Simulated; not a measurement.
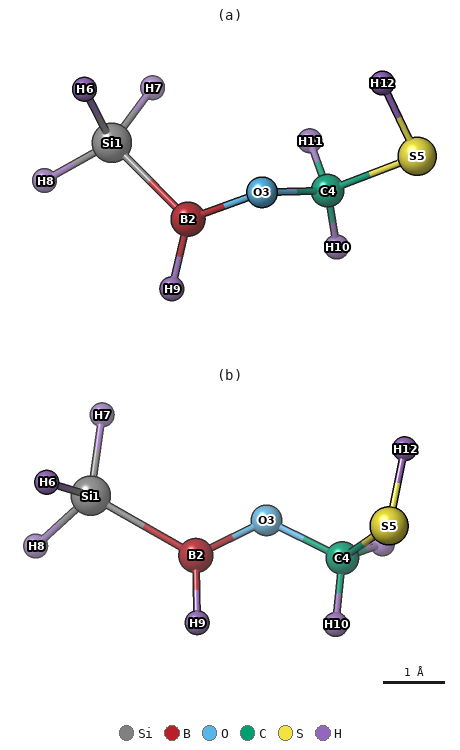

The structure of CH7BOSSi (coarse preliminary run) before (top) and after (bottom) a relaxation, at one scale.

A ball-and-stick model, seen at a tilt.

The start comes from a force field.

These are results of RKS PBE-D4/def2-SVP, not measurements. (force threshold 0.03 eV/Å; at most 200 steps)

Q: What changed between the two?

A: The atom that moves furthest after the best rigid fit is H11 (1.41 Å). Largest moves by element: H 1.41 Å, O 1.38 Å, S 0.80 Å, B 0.47 Å, Si 0.38 Å, C 0.30 Å. Near-neighbour distances that change, for instance: Si1–B2 1.898 → 2.031 Å, B2–O3 1.472 → 1.358 Å, Si1–H8 1.410 → 1.511 Å, C4–H11 1.185 → 1.107 Å. Bond angles that change, for instance: B2–O3–C4 110.8° → 121.7°, S5–C4–H10 112.0° → 105.0°, B2–Si1–H7 109.0° → 113.6°. Among other motions, groups turn about B2–O3 by about 85°, O3–C4 by about 80°, Si1–B2 by about 60°. Over 29 accepted moves (32 points after the start) the energy falls by 34.3 kcal/mol. The largest force component goes from 3.5 to 0.025 eV/Å. The line search rejected the trial steps at points 13, 25, 26 of the run, counted from 0. The forces were under the threshold at step 27 (counted from 0), but the run went on from there. Cost: 51 s on 4 threads of Arm Neoverse V1, on a shared host.
